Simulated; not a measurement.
```yaml
crystal:
  periodic: [false, false, false]
  atoms:
    - {symbol: H, position_ang: [0.423573, -0.730462, 1.252389]}
    - {symbol: Si, position_ang: [0.816706, -1.766683, 0.269817]}
    - {symbol: Cl, position_ang: [0.367254, -1.079078, -1.613484]}
    - {symbol: H, position_ang: [2.273508, -2.020301, 0.340954]}
    - {symbol: H, position_ang: [0.059320, -3.016631, 0.505729]}
basis:
  gaussian: {orbitals: def2-TZVP}
hamiltonian: {xc: pbe0, dispersion: d4}
relax: {f_tol: 0.005, max_steps: 200}
```

Describe the molecule in this file.

The molecule is ClH₃Si. The point group is C3v. Coordination: 1 Si tetrahedral.

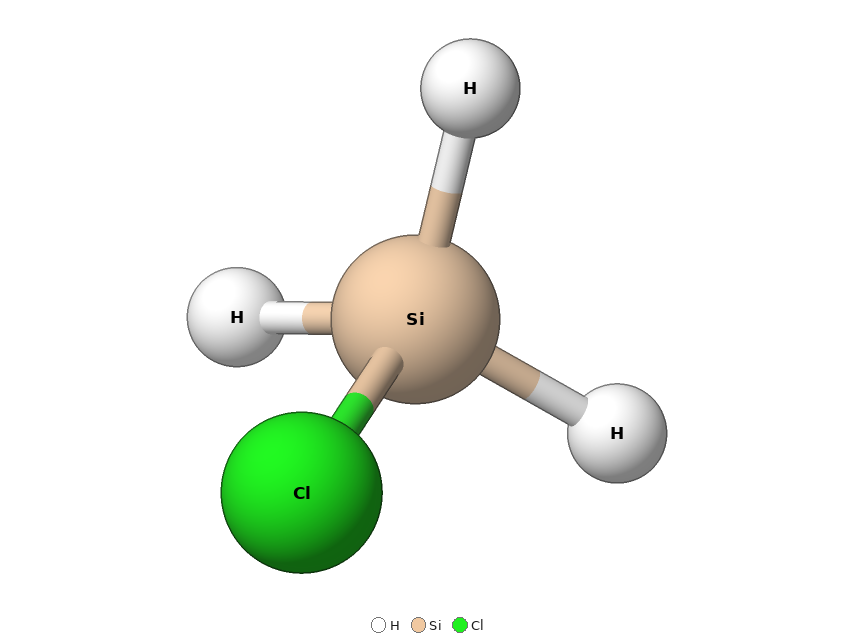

Source: calculation with the program.

Time and hardware: the PBE0-D4/def2-TZVP relaxation behind this (5 atoms in its input) needed 4.2 s of wall time on one NVIDIA H100 GPU, with 2 threads (processor not recorded). The GPU was shared with other jobs. The program was a development build.
